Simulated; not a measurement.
A series of calculations on C2H9BOSi

Part 1: Relaxation

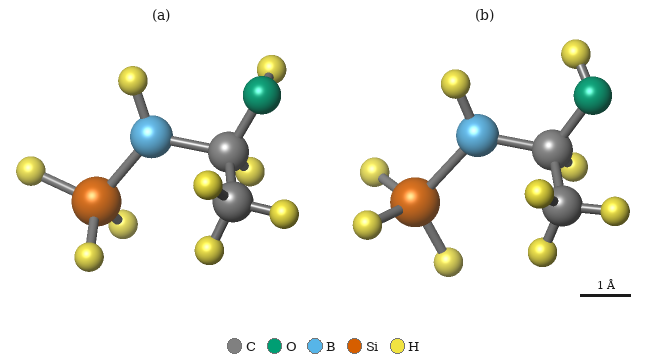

The structure of C2H9BOSi before (left) and after (right) a relaxation, at one scale.

Style: ball-and-stick. Shown at a tilt.

The run was meant to prepare an end point of a later path (torsion) calculation, from a guessed geometry; whether the relaxed structure still is that end point isn't judged here.

All numbers below come from RKS r2SCAN/6-31G.

The input:
```yaml
crystal:
  periodic: [false, false, false]
  atoms:
    - { symbol: C, position_ang: [-1.3055, 0.2517, -0.956] }
    - { symbol: C, position_ang: [-0.5777, -0.7947, -0.2336] }
    - { symbol: O, position_ang: [-1.5129, -1.7137, 0.2966] }
    - { symbol: B, position_ang: [0.3946, -0.1524, 0.9338] }
    - { symbol: Si, position_ang: [1.8196, 1.002, 0.516] }
    - { symbol: H, position_ang: [-0.6606, 1.0308, -1.4565] }
    - { symbol: H, position_ang: [-1.9908, 0.8493, -0.2621] }
    - { symbol: H, position_ang: [-1.9439, -0.1481, -1.7652] }
    - { symbol: H, position_ang: [0.102, -1.2812, -0.9213] }
    - { symbol: H, position_ang: [-0.9777, -2.5597, 0.4802] }
    - { symbol: H, position_ang: [0.1135, -0.47, 2.0825] }
    - { symbol: H, position_ang: [2.78, 0.3144, -0.3316] }
    - { symbol: H, position_ang: [1.2765, 2.2472, -0.1545] }
    - { symbol: H, position_ang: [2.4702, 1.3953, 1.8007] }
basis:
  gaussian: { orbitals: "6-31G" }
hamiltonian:
  xc: r2scan
relax:
  f_tol: 0.015
  max_steps: 40
```

Command:
```bash
dft run input.yaml --threads 1 --pin off --max-ram 2048MiB --backend cpu --events-out ev --progress --plain --runs-dir out
```

Summarise the run.

Answer. H13 moves most after the best rigid fit: 1.13 Å. Largest moves by element: H 1.13 Å, C 0.20 Å, O 0.16 Å, B 0.15 Å, Si 0.11 Å. Some distances before and after: B4–Si5 1.881 → 2.030 Å, C2–B4 1.649 → 1.562 Å, C1–C2 1.465 → 1.547 Å, C2–O3 1.414 → 1.472 Å. Bond angles that change, for instance: B4–C2–H9 104.7° → 110.1°, C2–C1–H8 112.9° → 107.9°, H6–C1–H7 104.5° → 109.5°. Among other motions, groups turn about B4–Si5 by about 55°, C2–O3 by about 45°. The energy falls by 0.711 eV in 21 accepted moves (24 points after the start). Largest force component: 3.1 eV/Å at the start, 0.0067 eV/Å at the end. The line search rejected the trial steps at points 7, 10, 19 of the run, counted from 0. The forces were under the threshold at step 20 (counted from 0), but the run went on from there.

Limits of the set-up: the basis has no polarisation functions, which atoms past neon need.

Part 2: Relaxation

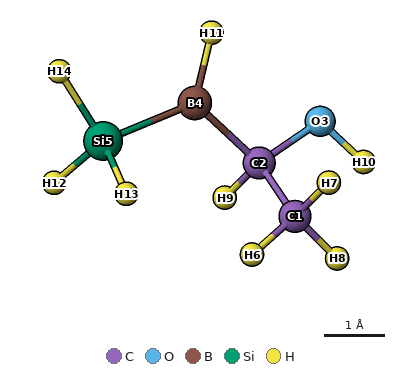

This is the input geometry for a relaxation of C2H9BOSi. Style: ball-and-stick. Shown at a tilt.

The run was meant to prepare an end point of a later path (torsion) calculation, from a guessed geometry; whether the relaxed structure still is that end point isn't judged here.

All numbers below come from RKS r2SCAN/6-31G.

Input
```yaml
crystal:
  periodic: [false, false, false]
  atoms:
    - { symbol: C, position_ang: [-1.3055, 0.2517, -0.956] }
    - { symbol: C, position_ang: [-0.5777, -0.7947, -0.2336] }
    - { symbol: O, position_ang: [-1.5129, -1.7137, 0.2966] }
    - { symbol: B, position_ang: [0.3946, -0.1524, 0.9338] }
    - { symbol: Si, position_ang: [1.8196, 1.002, 0.516] }
    - { symbol: H, position_ang: [-0.6606, 1.0308, -1.4565] }
    - { symbol: H, position_ang: [-1.9908, 0.8493, -0.2621] }
    - { symbol: H, position_ang: [-1.9439, -0.1481, -1.7652] }
    - { symbol: H, position_ang: [0.102, -1.2812, -0.9213] }
    - { symbol: H, position_ang: [-2.21434, -1.82755, -0.43202] }
    - { symbol: H, position_ang: [0.1135, -0.47, 2.0825] }
    - { symbol: H, position_ang: [2.78, 0.3144, -0.3316] }
    - { symbol: H, position_ang: [1.2765, 2.2472, -0.1545] }
    - { symbol: H, position_ang: [2.4702, 1.3953, 1.8007] }
basis:
  gaussian: { orbitals: "6-31G" }
hamiltonian:
  xc: r2scan
relax:
  f_tol: 0.015
  max_steps: 40
output:
  orbitals: {}
```

Launched with:
```bash
dft run input.yaml --threads 1 --pin off --max-ram 2048MiB --backend cpu --events-out ev --progress --plain --runs-dir out
```

> What does the optimiser find from here?

After 21 geometry steps the energy has fallen by 0.654 eV. The largest force component goes from 3.5 to 0.006 eV/Å. The atom that moves furthest after the best rigid fit is H13 (1.08 Å). By element the largest moves are H 1.08 Å, B 0.26 Å, O 0.20 Å, C 0.17 Å, Si 0.08 Å. Among the contacts that change: B4–Si5 1.881 → 2.031 Å, C2–B4 1.649 → 1.564 Å, C1–C2 1.465 → 1.551 Å, Si5–H12 1.454 → 1.509 Å. Among the angles between lasting bonds that change: B4–C2–H9 104.7° → 110.0°, H6–C1–H7 104.5° → 109.1°, B4–Si5–H12 109.9° → 114.3°. Among other motions, groups turn about B4–Si5 by about 55°. The run took 2.4 min on 1 thread of Arm Neoverse V2, on a shared host, peak memory 0.19 GiB.

Step by step:

```csv
step,"E − E(0), eV","largest force component, eV/Å"
0,0.0000,3.4809
1,-0.5135,1.3369
2,-0.6159,0.2703
3,-0.6213,0.1534
4,-0.6241,0.0335
5,-0.6252,0.0530
6,-0.6273,0.1356
7,-0.6304,0.0962
8,-0.6361,0.1316
9,-0.6380,0.1922
10,-0.6432,0.1055
11,-0.6473,0.0576
12,-0.6478,0.1694
13,-0.6504,0.0930
14,-0.6517,0.0324
15,-0.6524,0.0357
16,-0.6531,0.0583
17,-0.6534,0.0407
18,-0.6538,0.0130
19,-0.6539,0.0128
20,-0.6539,0.0104
21,-0.6539,0.0060
```

Final geometry:

```xyz
14

C    -1.2657    0.2158   -1.1209
C    -0.6043   -0.8013   -0.1551
O    -1.6258   -1.6601    0.4557
B     0.1674   -0.0328    0.9670
Si    1.8266    1.0648    0.5585
H    -0.5218    0.8445   -1.6241
H    -1.9687    0.8576   -0.5776
H    -1.8299   -0.3222   -1.8953
H     0.1027   -1.4183   -0.7463
H    -2.1151   -2.1306   -0.2536
H    -0.2558   -0.0575    2.0863
H     2.2961    0.9724   -0.8724
H     1.5691    2.5237    0.8528
H     2.9759    0.6470    1.4418
```

After the run, drawn alike:

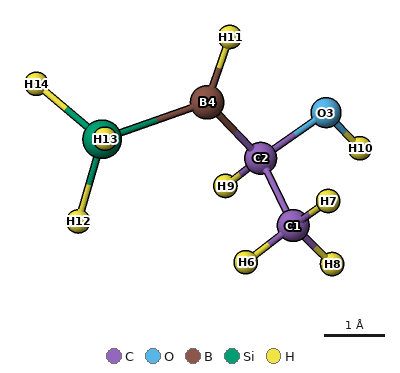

Limits of the set-up: the basis has no polarisation functions, which atoms past neon need.

Part 3: Path

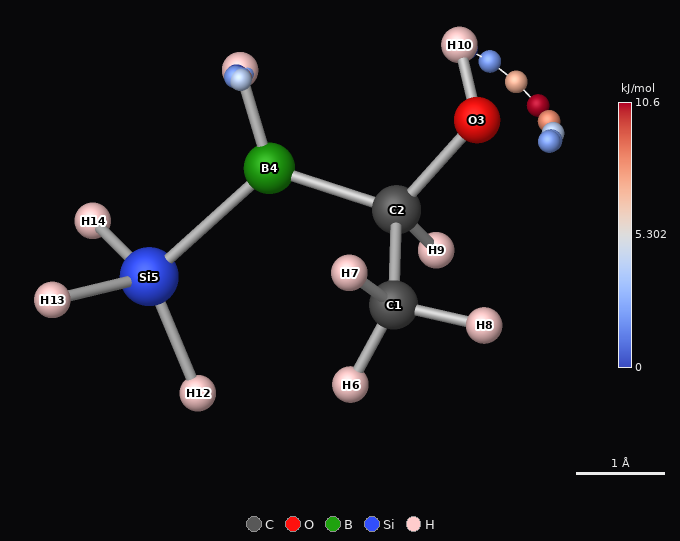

A search for the minimum-energy path of C$_{2}$H$_{9}$BOSi by the nudged elastic band. Images are numbered from 0 (start) to 8 (end). The start is drawn whole; smaller spheres mark the moving atoms (H) in the later images, joined by lines and coloured by the energy of the image relative to the start. Style: ball-and-stick. Shown at a tilt.

Level of theory: RKS r2SCAN/6-31G. Set-up: 7 movable images; climbing image; force threshold 0.05 eV/Å; iteration limit 33; starting path by image-dependent pair potential.

Question: Describe the path and its energy.

Answer: The motion is a rotation about the C–O bond by about 145°. No bond forms or breaks between the ends. Among the angles between lasting bonds that change up to the highest image: O–C–B 116.2° → 112.2°, C–C–O 104.8° → 106.8°. The highest point, image 4, lies 10.6 kJ/mol above the start and 8.3 kJ/mol above the end; the end is at +2.3 kJ/mol relative to the start. The band is converged. At the top, the vibrational analysis gives one imaginary mode (341i cm⁻¹), as a transition state must have.

Limits of the set-up: the basis has no polarisation functions, which atoms past neon need.

The run took 7.7 min on 1 thread of Arm Neoverse V2 (shared host), peak memory 0.15 GiB.
